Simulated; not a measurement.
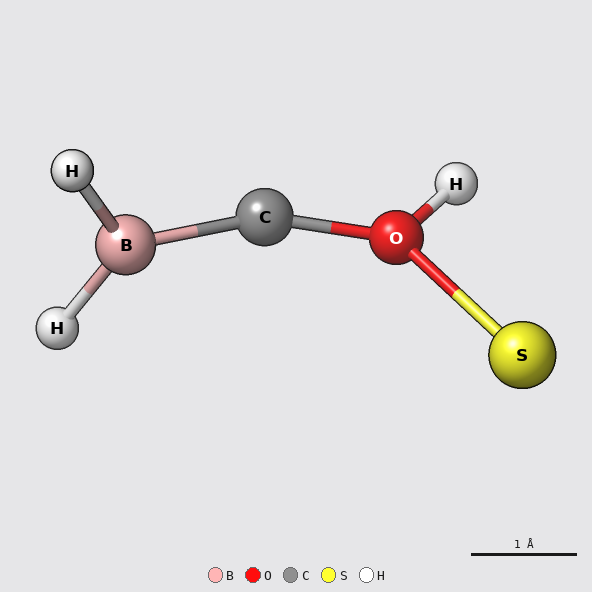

The picture comes from a calculation with the program.

Ball-and-stick drawing of a structure. Every bond is drawn as one stick, whatever its order.

Question: Count the atoms of each element.

Answer: CH₃BOS, 7 atoms: 1 carbon, 3 hydrogen, 1 boron, 1 oxygen and 1 sulfur.

Question: Count the bonded pairs by element.

Answer: 2 B–H, 1 C–O, 1 C–B, 1 O–H, 1 O–S. Sticks follow a distance rule.

Timing: the run behind this (7 atoms in its input) took 17 s of wall time on 2 threads of Arm Neoverse V2. The host was shared, and the program was a development build.
